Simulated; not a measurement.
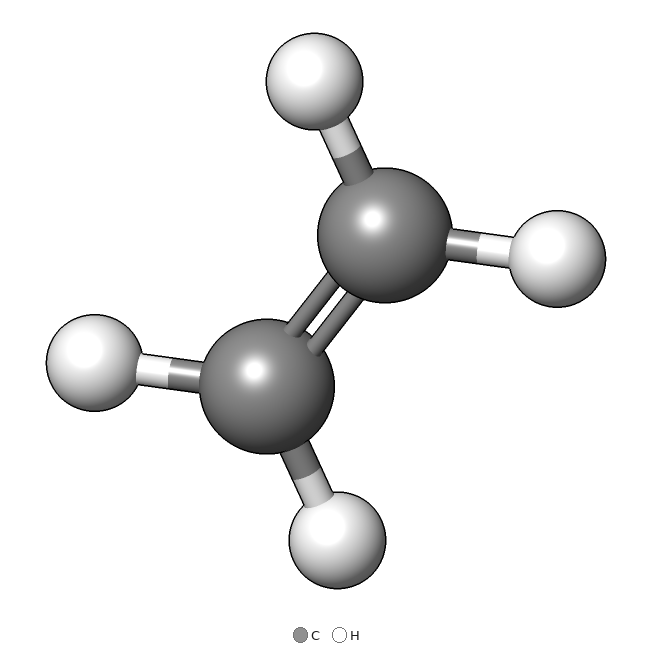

Ball-and-stick drawing of a structure.

Computed geometry: PBE0-D4/def2-TZVP optimisation. No frequency run is at hand to confirm it as a minimum.

Describe the molecule.

It has 6 atoms: 2 carbon and 4 hydrogen (C₂H₄). SMILES: `C=C`. It has no ring. Among its groups: alkene. This geometry has D2h symmetry. All atoms lie on one plane. Coordination: 2 C trigonal planar.

Time and hardware: the PBE0-D4/def2-TZVP relaxation behind this (6 atoms in its input) needed 4.3 s (wall time) on 2 threads of Arm Neoverse V1. The host was shared, and the program was a development build.
